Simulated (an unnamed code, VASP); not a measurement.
**Nb2SbN: VASP beside the unnamed code**

One calculation is typed for both programs; each brings its own data sets and cutoff. How far apart do they land? The cell is invented: As first built, before any earlier steps moved the atoms: it takes the HfN structure with some of its atoms replaced by other elements, volume scaled by an estimate. It may not be a known or stable phase. The cell comes out of the VASP series on this material, whose earlier steps may have relaxed, scaled or displaced it; both programs get it as it stands.

Method: plane waves, with VASP 6.6.1 beside it; single point at PBEsol, in the unnamed code.

## Step 1: Starting point

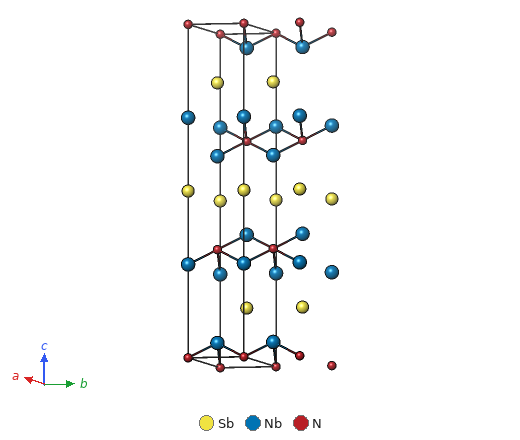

The starting structure, seen from a free direction (antimony yellow, niobium blue, nitrogen red). 1×2×1 cells are drawn. This picture shows the conventional cell, with its axes. Bonds to atoms that aren't drawn are left out. Some periodic images of atoms are drawn too.

Coordinates:

```xyz
4
Lattice="1.6351 0.9440 6.6444 -1.6351 0.9440 6.6444 0.0000 -1.8880 6.6444" Properties=species:S:1:pos:R:3 pbc="T T T"
Sb    0.0000    0.0000    9.9666
Nb    0.0000    0.0000   14.3500
Nb    0.0000    0.0000    5.5832
N     0.0000    0.0000    0.0000
```

## Step 2: VASP: single point, PBEsol

With cell and atoms fixed, the geometry can't cause a difference; cores, projectors, grids and the points listed under the comparison can.

Lines of VASP's logs that name or quote its potential files are left out.

Contents of INCAR:

```
SYSTEM = Nb2SbN
PREC = Accurate
ENCUT = 520
EDIFF = 1E-06
NELM = 100
ISMEAR = -5
SIGMA = 0.05
LREAL = .FALSE.
ALGO = Normal
GGA = PS
NBANDS = 32
LORBIT = 11
LWAVE = .FALSE.
LCHARG = .FALSE.
KPAR = 2
NEDOS = 2001
```

Contents of POSCAR:

```
Nb2SbN
1.0
    1.6350989160      0.9440247983      6.6443775273
   -1.6350989160      0.9440247983      6.6443775273
    0.0000000000     -1.8880496065      6.6443775273
Sb Nb N
1 2 1
Direct
    0.5000000000      0.5000000000      0.5000000000
    0.7199057597      0.7199057597      0.7199057597
    0.2800942403      0.2800942403      0.2800942403
    0.0000000000      0.0000000000      0.0000000000
```

Contents of KPOINTS:

```
Automatic mesh
0
Gamma
10 10 10
0 0 0
```

The projector-augmented-wave data sets are Sb, Nb_sv and N (PBE family, release 64).

Launch:

```sh
$ mpirun -np 2 vasp_std
```

Numbers of over 12 decimals in the logs are rounded to 6 here.

Log:

```text
[banner, memory and clock lines left out]
running    2 mpi-ranks, on    1 nodes
 distrk:  each k-point on    1 cores,    2 groups
 distr:  one band on    1 cores,    1 groups

 POSCAR found type information on POSCAR SbNbN
 POSCAR found :  3 types and       4 ions
|                                                                             |
|               ----> ADVICE to this user running VASP <----                  |
|                                                                             |
|     You enforced a specific xc type in the INCAR file but a different       |
|     [... a line on the potential file left out ...]
|     I HOPE YOU KNOW WHAT YOU ARE DOING!                                     |
|                                                                             |

 LDA part: xc-table for (Slater+PW92), standard interpolation
 POSCAR, INCAR and KPOINTS ok, starting setup
 FFT: planning ... GRIDC
 FFT: planning ... GRID_SOFT
 FFT: planning ... GRID
 WAVECAR not read
 entering main loop
       N       E                     dE             d eps       ncg     rms          rms(c)
DAV:   1     0.365818968984E+03    0.36582E+03   -0.17920E+04  7424   0.112E+03
DAV:   2    -0.114846807355E+02   -0.37730E+03   -0.36159E+03  8968   0.422E+02
DAV:   3    -0.390773930410E+02   -0.27593E+02   -0.26865E+02 12208   0.927E+01
DAV:   4    -0.414014104325E+02   -0.23240E+01   -0.22973E+01 11480   0.220E+01
DAV:   5    -0.414483707499E+02   -0.46960E-01   -0.47071E-01 10904   0.326E+00    0.147E+01
DAV:   6    -0.380800403260E+02    0.33683E+01   -0.96303E+00 10776   0.227E+01    0.580E+00
DAV:   7    -0.378434229274E+02    0.23662E+00   -0.10740E+00  9632   0.746E+00    0.327E+00
DAV:   8    -0.378017699531E+02    0.41653E-01   -0.25665E-01 10976   0.261E+00    0.854E-01
DAV:   9    -0.377990323805E+02    0.27376E-02   -0.27348E-02 12544   0.111E+00    0.395E-01
DAV:  10    -0.377988515748E+02    0.18081E-03   -0.40218E-03 10480   0.492E-01    0.186E-01
DAV:  11    -0.377988903088E+02   -0.38734E-04   -0.75809E-04  9336   0.209E-01    0.395E-02
DAV:  12    -0.377988586823E+02    0.31626E-04   -0.56914E-05 10712   0.748E-02    0.222E-02
DAV:  13    -0.377988606171E+02   -0.19347E-05   -0.78011E-06  9312   0.200E-02    0.484E-03
DAV:  14    -0.377988602136E+02    0.40349E-06   -0.44258E-07  6144   0.678E-03
   1 F= -.37798860E+02 E0= -.37798860E+02  d E =0.000000E+00
|                                                                             |
|           W    W    AA    RRRRR   N    N  II  N    N   GGGG   !!!           |
|           W    W   A  A   R    R  NN   N  II  NN   N  G    G  !!!           |
|           W    W  A    A  R    R  N N  N  II  N N  N  G       !!!           |
|           W WW W  AAAAAA  RRRRR   N  N N  II  N  N N  G  GGG   !            |
|           WW  WW  A    A  R   R   N   NN  II  N   NN  G    G                |
|           W    W  A    A  R    R  N    N  II  N    N   GGGG   !!!           |
|                                                                             |
|     Tetrahedron method does not include variations of the Fermi             |
|     occupations, so forces and stress will be inaccurate. We suggest        |
|     using a different smearing scheme ISMEAR = 1 or 2 for metals in         |
|     relaxations.                                                            |
|                                                                             |
```

Parts of OUTCAR (step 2):

```text
ion  position               nearest neighbor table
   1  0.500  0.500  0.500-   3 2.95   3 2.95   2 2.95   2 2.95   3 2.95   2 2.95
   2  0.720  0.720  0.720-   4 2.17   4 2.17   4 2.17   3 2.84   3 2.84   3 2.84   1 2.95   1 2.95
                             1 2.95
   3  0.280  0.280  0.280-   4 2.17   4 2.17   4 2.17   2 2.84   2 2.84   2 2.84   1 2.95   1 2.95
                             1 2.95
   4  0.000  0.000  0.000-   2 2.17   2 2.17   3 2.17   3 2.17   2 2.17   3 2.17

  LATTYP: Found a trigonal (rhomboedric) cell.
 ALAT       =     6.9074223854
 COS(alpha) =     0.8879308621

 Subroutine GETGRP returns: Found 12 space group operations
 (whereof 12 operations were pure point group operations)

The static configuration has the point symmetry D_3d.

 Found    116 irreducible k-points:

   k-points           NKPTS =    116   k-points in BZ     NKDIM =    116   number of bands    NBANDS=     32

   dimension x,y,z NGX =    54 NGY =   54 NGZ =   54
   dimension x,y,z NGXF=   108 NGYF=  108 NGZF=  108

   ENCUT  =  520.0 eV  38.22 Ry    6.18 a.u.  12.84 12.84 12.84*2*pi/ulx,y,z

   NELECT =      36.0000    total number of electrons

 k-points in reciprocal lattice and weights: Automatic mesh
   0.00000000  0.00000000  0.00000000       0.001
   0.10000000 -0.00000000  0.00000000       0.006
   0.20000000 -0.00000000  0.00000000       0.006
   0.30000000 -0.00000000  0.00000000       0.006
   0.40000000 -0.00000000 -0.00000000       0.006
   0.50000000  0.00000000  0.00000000       0.003
   0.10000000  0.10000000  0.00000000       0.006
   0.20000000  0.10000000  0.00000000       0.012
   0.30000000  0.10000000  0.00000000       0.012
[...]
-0.40000000  0.50000000  0.40000000       0.006
   0.50000000  0.50000000  0.50000000       0.001

 average (electrostatic) potential at core
       1 -80.3642       2 -76.7840       3 -76.7840       4 -58.4164

 E-fermi :  12.1166

 k-point     1 :       0.0000    0.0000    0.0000
  band No.  band energies     occupation
    ...
     13       5.4798      2.00000
     14       8.1242      2.00000
     15      10.6070      2.00000
     16      10.6070      2.00000
     17      11.5349      2.00000
     18      12.6905     -0.66662
     19      12.6905      0.00000
     20      13.1361      0.00000
     21      13.6614      0.00000
     22      14.0847      0.00000
    ...

 k-point     2 :       0.1000   -0.0000    0.0000
  band No.  band energies     occupation
    ...
     14       8.1047      2.00000
     15      10.2518      2.00000
     16      10.6989      2.00000
     17      11.5441      2.00000
     18      11.9721      1.77313
     19      12.6205      0.00000
     20      13.3969      0.00000
     21      14.0256      0.00000
     22      14.2398      0.00000
     23      14.5882      0.00000
    ...

 k-point     3 :       0.2000   -0.0000    0.0000
  band No.  band energies     occupation
    ...
     14       8.1654      2.00000
     15       9.5078      2.00000
     16      10.7304      2.00000
     17      10.9256      2.00000
     18      11.5149      2.00000
     19      12.7956      0.00000
     20      13.5244      0.00000
     21      13.9558      0.00000
     22      14.0877      0.00000
     23      15.4030      0.00000
    ...

  Total        0.0798051      0.0798051     -0.1407688      0.0000000      0.0000000      0.0000000
  in kB        2.0778219      2.0778219     -3.6650842      0.0000000      0.0000000      0.0000000
  external PRESSURE =       0.1635198 kB  Pullay stress =       0.0000000 kB

  energy-cutoff  :      520.00
  volume of cell :       61.54
      direct lattice vectors                 reciprocal lattice vectors
     1.635098916  0.944024798  6.644377527     0.305791897  0.176549034  0.050167729
    -1.635098916  0.944024798  6.644377527    -0.305791897  0.176549034  0.050167729
     0.000000000 -1.888049607  6.644377527     0.000000000 -0.353098068  0.050167729

 POSITION                                       TOTAL-FORCE (eV/Angst)
 -----------------------------------------------------------------------------------
      0.00000     -0.00000      9.96657         0.000000      0.000000      0.000000
      0.00000     -0.00000     14.34998         0.000000      0.000000     -0.096543
      0.00000     -0.00000      5.58316         0.000000     -0.000000      0.096543
      0.00000      0.00000      0.00000         0.000000      0.000000     -0.000000
 -----------------------------------------------------------------------------------
    total drift:                               -0.000000      0.000000     -0.000000

  FREE ENERGIE OF THE ION-ELECTRON SYSTEM (eV)
  ---------------------------------------------------
  free  energy   TOTEN  =       -37.7988602136 eV

  energy  without entropy=      -37.7988602136  energy(sigma->0) =      -37.79886021

 total charge
# of ion       s       p       d       tot
------------------------------------------
    1        1.124   1.299   0.075   2.498
    2        2.145   6.026   2.569  10.740
    3        2.145   6.026   2.569  10.740
    4        1.241   2.465   0.000   3.706
--------------------------------------------------
tot          6.655  15.817   5.212  27.684

[... 3 further parts left out ...]
```

The run ends at a pressure of 0.02 GPa, with forces up to 0.097 eV/Å.

## Step 3: unnamed code: single point, PBEsol

The unnamed code runs on its default PAW (the set named soft_2) files.

The same cell, functional, mesh and smearing now go to the unnamed code, which takes its cutoff from its data sets.

Contents of input.yaml:

```yaml
crystal:
  lattice:
    - [1.635098916, 0.9440247983, 6.6443775273]
    - [-1.635098916, 0.9440247983, 6.6443775273]
    - [0.0, -1.8880496065, 6.6443775273]
  atoms:
    - { symbol: Sb, position: [0.5, 0.5, 0.5] }
    - { symbol: Nb, position: [0.7199057597, 0.7199057597, 0.7199057597] }
    - { symbol: Nb, position: [0.2800942403, 0.2800942403, 0.2800942403] }
    - { symbol: "N", position: [0.0, 0.0, 0.0] }
hamiltonian:
  xc: pbesol
  pseudopotentials: { kind: paw }
kpoints:
  mp_grid: { grid: [10, 10, 10] }
scf:
  occupations: { method: tetrahedron }
output:
  forces: true
  stress: true
```

Launch:

```sh
$ dft run input.yaml --threads 2 --pin off --max-ram 4608MiB --backend cpu --events-out ev --progress --plain --runs-dir out
```

Log:

```text
Warning: output.forces, output.stress, relax.cell or npt_langevin: where a Kohn–Sham band that disperses or a degenerate level is filled in part under the method tetrahedron, the forces or the stress that this run publishes need not agree with its energy (scf.occupations.method in the input reference, under Limitations); prefer a smearing scheme for the forces or the stress
basis.fft_grid_basis auto: the FFT boxes are laid along the combinations [[1, 0, -1], [0, 1, -1], [0, 0, 1]] of the cell's own vectors, 3.270, 3.270 and 6.907 Å long. The dense box has 24×24×48 points. Along the cell's own vectors, as sized, it would have 48×48×48, 4.00 times as many. Of the 12 symmetry operations that the crystal satisfies within crystal.symmetry.tolerance (time reversal apart; of a slab, those that [...]
Engine: dft, x86_64-unknown-linux-gnu
Pseudopotentials: kind: paw
Pseudopotential: Sb, paw, valence charge 15, recommended cutoff 420 eV (normal), Sb.paw
Pseudopotential: Nb, paw, valence charge 13, recommended cutoff 420 eV (normal), Nb.paw
Pseudopotential: N, paw, valence charge 5, recommended cutoff 420 eV (normal), N.paw
Functional definition: PBEsol
  exchange = pbesol_x
  correlation = pbesol_c
Crystal: 4 atoms, lattice volume = 61.537 Å³
Basis set: ecut = 420 eV, 1205 PW (Γ), FFT grids on a1−a3, a2−a3, a3, exchange–correlation on 48×48×96 points (8 copies of the dense FFT grid, shifted against one another)
Bands: 28, of which v1, the nominal top of the filled ones, is band 23 counted from 1 (22 counted from 0)
Symmetry: 12 space group operations
Space group: R-3m (ITA 166), of the structure as read, at distance tolerance 3.9e-5 Å
k-points: 116 of 1000
Non-local potential: Sb, projectors of the file, l = 0: 2, l = 1: 2, l = 2: 2, l = 3: 2
Non-local potential: Nb, projectors of the file, l = 0: 3, l = 1: 2, l = 2: 2, l = 3: 1
Non-local potential: N, projectors of the file, l = 0: 2, l = 1: 2, l = 2: 1
PAW form: soft (Blöchl's): semilocal exchange-correlation on the pseudo side does not see the compensation charge
PAW frozen core: Sb, regenerated for the run's functional, and the local potential with it (the file was generated under x = pbe(κ = 0.804, μ = 0.219515), c = pbe(β = 0.066725))
PAW frozen core: Nb, regenerated for the run's functional, and the local potential with it (the file was generated under x = pbe(κ = 0.804, μ = 0.219515), c = pbe(β = 0.066725))
PAW frozen core: N, regenerated for the run's functional, and the local potential with it (the file was generated under x = pbe(κ = 0.804, μ = 0.219515), c = pbe(β = 0.066725))
PAW one-centre angular grid: Sb, 590 points (default); XC on 64 Gauss nodes
PAW one-centre angular grid: Nb, 590 points (default); XC on 64 Gauss nodes
PAW one-centre angular grid: N, 110 points (default); XC on 64 Gauss nodes
Initial density: superposition of atomic densities (neutral atoms: chi_scale 0, normalization atom), corrected by the library's trained network
Initial wavefunctions: pseudopotential atomic-orbital guess
Functional: x = pbesol(κ = 0.804, μ = 0.123457), c = pbesol(β = 0.046)
SCF iter   1: F=—  HF=-15780.234808 eV  |F-HF|=—  |Δ(HF+E_count)|=         —  Δρ=1.38e-2  dr2=3.38e-1  ethr=1.77e-3  ⟨swp⟩=6.1  Hψ=14876  notcnv=0
preconditioner: auto → Kerker (q_TF=auto, 2.599 Å⁻¹)  [metal: no gap  n_scr=22 (ndim 8)  ℏωp=21.2 eV  f_vac=0.000]
SCF iter   2: F=—  HF=-15780.193931 eV  |F-HF|=—  |Δ(HF+E_count)|=   4.09e-2  Δρ=6.24e-3  dr2=1.00e-1  ethr=7.35e-4  ⟨swp⟩=1.9  Hψ=4385  notcnv=0  defer=47
SCF iter   3: F=—  HF=-15780.179050 eV  |F-HF|=—  |Δ(HF+E_count)|=   1.49e-2  Δρ=2.86e-3  dr2=1.61e-2  ethr=2.18e-4  ⟨swp⟩=2.0  Hψ=3881  notcnv=0  defer=84
SCF iter   4: F=—  HF=-15780.176575 eV  |F-HF|=—  |Δ(HF+E_count)|=   2.47e-3  Δρ=1.02e-3  dr2=8.89e-4  ethr=3.50e-5  ⟨swp⟩=2.0  Hψ=4750  notcnv=0  defer=85
SCF iter   5: F=—  HF=-15780.176442 eV  |F-HF|=—  |Δ(HF+E_count)|=   1.33e-4  Δρ=2.02e-4  dr2=1.80e-5  ethr=1.93e-6  ⟨swp⟩=2.1  Hψ=4748  notcnv=0  defer=85
SCF iter   6: F=—  HF=-15780.176458 eV  |F-HF|=—  |Δ(HF+E_count)|=   1.56e-5  Δρ=4.45e-5  dr2=1.85e-6  ethr=3.92e-8  ⟨swp⟩=2.0  Hψ=4866  notcnv=0  defer=85
SCF iter   7: F=—  HF=-15780.176460 eV  |F-HF|=—  |Δ(HF+E_count)|=   2.50e-6  Δρ=1.28e-5  dr2=1.01e-7  ethr=4.02e-9  ⟨swp⟩=2.0  Hψ=4714  notcnv=0  defer=85
SCF iter   8: F=-15780.176460 eV  HF=-15780.176460 eV  |F-HF|=3.14e-9  |Δ(HF+E_count)|=   1.39e-7  Δρ=3.20e-6  dr2=5.38e-9  ethr=2.17e-10  ⟨swp⟩=5.9  Hψ=11545  notcnv=0
SCF 1 converged in 8 iterations: F = -15780.176460 eV  dr2 = 5.38e-9
  greatest PAW one-centre occupation: 0.997 electrons in one spin orbital (limit 2), on the Nb atom at site 2 (counted from 0), in its partial waves of l = 0
SCF converged after 8 iterations
Stability not checked: this state was not tested for a lower state beside it, because cold or Methfessel-Paxton smearing, or corrected tetrahedra, fill the levels in a way that the test cannot read (fill_not_monotonic; see scf.lower_state_search)
Free energy (F): -15780.176460 eV
Harris-Foulkes:  -15780.176460 eV  (|F-HF|=3.14e-9)
Internal energy: -15780.176460 eV  (E = F + TS)
E sigma→0 (E₀):  -15780.176460 eV
Entropy (-TS):   -0.000000 eV (-0.000 meV/atom)
Fermi energy:    17.674685 eV
--- Per-component energies (eV) ---
  E_band       = -191.699002
  E_kinetic    = 1133.950178
  E_local      = -2840.695636  (includes V_loc(G=0)·N_el)
  E_nonlocal   = 654.547216
  E_hartree    = 1098.082394
  E_xc         = -548.835558
  E_vxc        = -601.652560  (∫ρ·V_xc dr)
  E_paw        = -10659.700844  (= ΣΔE_a)
  E_vpaw       = -734.013032  (= ΣTr[D̂ρ^β])
  E_aug_tail   = 0.000105  (compensation charges beyond the density's cutoff)
  E_ewald      = -4618.261690
  E_core_change = 0.737374  (= ΣΔE_core)
  E_smearing   = -0.000000  (= −TS)
  E_closure    = 0.000000  (closes the sum)
  Σ components = -15780.176460   (vs F -15780.176460, Δ=0.00e0)
--- Forces (eV/Å), atoms counted from 1 ---
  atom   1  Sb    -0.00000000     0.00000000     0.00000000
  atom   2  Nb    -0.00000000     0.00000000    -0.07659084
  atom   3  Nb     0.00000000    -0.00000000     0.07659084
  atom   4  N      0.00000000     0.00000000     0.00000000
  max |Σ_I F_I| component: 2.78e-17 eV/Å
--- Stress (GPa, compression-positive) ---
        0.424612       0.000000      -0.000000
        0.000000       0.424612       0.000000
       -0.000000       0.000000      -0.292328
  P = ⅓ Tr σ = 0.1856 GPa (1.856 kbar)
--- Band table (eV; the first three rows and the last of 116) ---
  k-point 0: bands = [... 19 lower, 16.1663, 16.1663, 17.0954, 18.2523, 18.2523, 18.6929, 19.2211, 19.6406, ... 1 higher]
  k-point 1: bands = [... 19 lower, 15.8115, 16.2578, 17.1043, 17.5317, 18.1818, 18.9550, 19.5812, 19.7960, ... 1 higher]
  k-point 2: bands = [... 19 lower, 15.0683, 16.2885, 16.4840, 17.0751, 18.3568, 19.0806, 19.5107, 19.6373, ... 1 higher]
  k-point 115: bands = [... 19 lower, 16.1783, 16.1783, 17.5046, 17.8385, 17.8385, 18.7194, 19.5624, 19.5624, ... 1 higher]
```

Run time: 5.9 s. Hardware: 2 threads of Intel Xeon Platinum 8259CL at 2.50GHz (Skylake/Cascade Lake), shared host; peak memory 0.51 GiB; 11 s of CPU time.

The run ends at a pressure of 0.19 GPa, with forces up to 0.077 eV/Å.

## Step 4: Side by side

Known differences besides the PAW data sets themselves: the data sets hold 46 valence electrons in the unnamed code (default PAW (the set named soft_2) files) and 36 in VASP; the cutoff is 420 eV in the unnamed code and 520 eV in VASP; the unnamed code makes its cores anew for this functional, VASP keeps those of its PBE data sets; VASP leaves aspherical gradient terms in its spheres out (LASPH is not set), the unnamed code keeps them. Total energies have different zeros and are not compared.

The two programs side by side:

```tsv
quantity	unnamed code	VASP	difference
pressure (GPa)	0.19	0.02	+0.17
```

Forces (eV/Å; atoms numbered as in POSCAR):

```tsv
atom	unnamed code x, y, z	VASP x, y, z
Sb1	0.000, 0.000, 0.000	0.000, 0.000, 0.000
Nb2	0.000, 0.000, -0.077	0.000, 0.000, -0.097
Nb3	0.000, 0.000, 0.077	0.000, 0.000, 0.097
N4	0.000, 0.000, 0.000	0.000, 0.000, 0.000
```

The forces differ by 8.1 meV/Å r.m.s., which is 20.7 % of the r.m.s. force of 0.04 eV/Å (both taken over all components). The unnamed code's pressure holds a Pulay correction of 0.17 GPa; VASP's holds none.

(Part 1 of 2 ends here.)

[Lines on the potential files, build, host, timing and source positions are cut from VASP's logs without a mark.]

[Logs are printed without paths, hosts, clocks, repeated set-up lines and the standing remarks that a program may print on its own settings, such as how far it seeks lower states.]

[Hosts, paths, dates, database ids (printed as entryN), source tags and the programs' standing remarks are cut or masked in the printed files.]
